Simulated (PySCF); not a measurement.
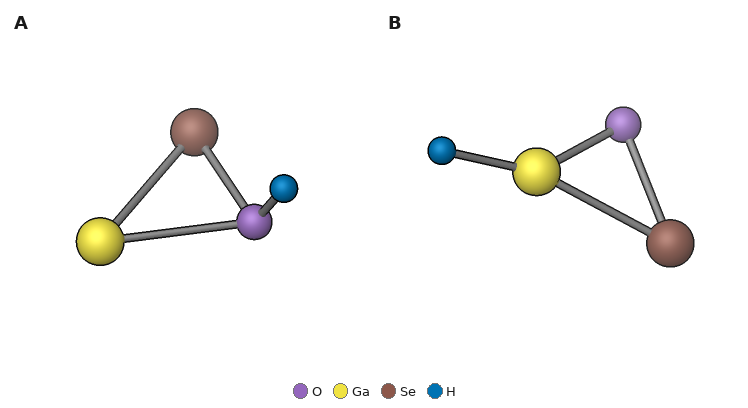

2 stationary structures of one formula. Geometries: PBE0-D4/def2-TZVP. Electronic energies: RHF-CCSD(T) (frozen core)/def2-TZVPP (PySCF 2.14.0), without zero-point energy. No frequency run is at hand to confirm each as a minimum.

Which is lowest in energy, and by how much?

Answer. A is lowest (C1); B lies 83.5 kJ/mol above it (Cs).

Give E(B) − E(A) in kJ/mol at these levels too: ωB97M-V/def2-TZVPP; RHF-CCSD(T) (frozen core)/def2-TZVPP; PBE0-D4/def2-TZVPP; B3LYP-D4/def2-TZVPP; r2SCAN-D4/def2-TZVPP; PBE-D4/def2-TZVPP; PBE0-D4/def2-TZVP.

```tsv
level	E(B) − E(A) (kJ/mol)
ωB97M-V/def2-TZVPP	+110.8
RHF-CCSD(T) (frozen core)/def2-TZVPP	+83.5
PBE0-D4/def2-TZVPP	+102.7
B3LYP-D4/def2-TZVPP	+116.5
r2SCAN-D4/def2-TZVPP	+85.1
PBE-D4/def2-TZVPP	+101.2
PBE0-D4/def2-TZVP	+99.5
```

Time and hardware: 14 timed runs behind this (inputs of 4 atoms) needed 7.6 s to 2.7 min of wall time each (median 13 s), on 2 threads of Intel Xeon at 2.6 GHz. The hosts were shared with other jobs, which can slow a run.
